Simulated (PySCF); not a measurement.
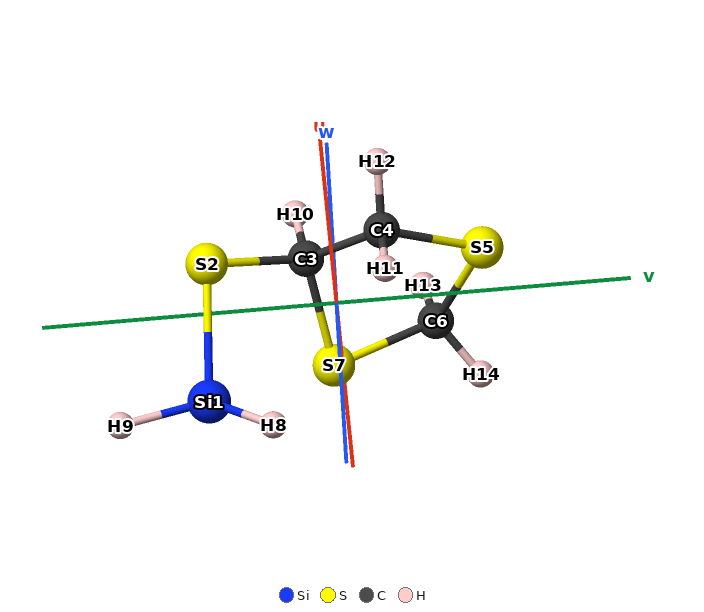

The lines u, v and w are the principal axes of the g tensor. State: neutral, doublet. The computed structure is the end point of a GFN2-xTB optimisation. No frequency run is at hand to confirm it as a minimum. Method: UKS B3LYP, pcH-1 on C H S Si, non-relativistic, mean-field spin-orbit, GIAO (PySCF 2.14.0).

Question: Along which axis does g lie farthest from the free-electron value?

Answer: Along v: the shift is 7152 ppm.

Give the principal values and shifts.

```
axis        g  shift (ppm)
   u  2.00314          820
   v  2.00947         7152
   w  2.00452         2200
```

The geometry is semi-empirical. Around Si such bond lengths and angles can be off by a tenth of an ångström or more and by several degrees, and values that hang on the shape move with them.

Timing: the PySCF run behind this (14 atoms in its input) took 2.1 min of wall time on one thread of Arm Neoverse V2, with a peak memory of 0.99 GiB. The host was shared with other jobs, which can slow a run.
